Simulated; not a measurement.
# Density of states of h-BN/fluorographene heterobilayer by layer

H-BN/fluorographene heterobilayer. The cell has 74 atoms, relaxed with the functional used here. An LDA calculation by the program (a plane-wave cutoff of 420 eV and 3 × 3 × 1 k-points).

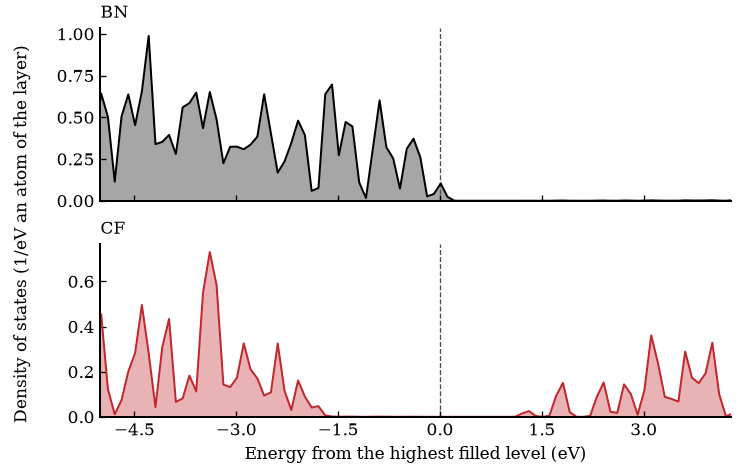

The highest filled states lie on BN (100 % of those in the uppermost 0.3 eV). The lowest empty states lie on CF (100 % of those in the first 0.3 eV). So an electron and a hole would settle in different layers: a type-II line-up. The gap of the stack is 1.3 eV. LDA as a rule gives too small a gap.

Run time: 2.7 min on 4 threads of Arm Neoverse V1, shared host (SCF and DOS, LDA, B13C24N13F24, 74 atoms, k-mesh 3×3×1, cutoff 420 eV).
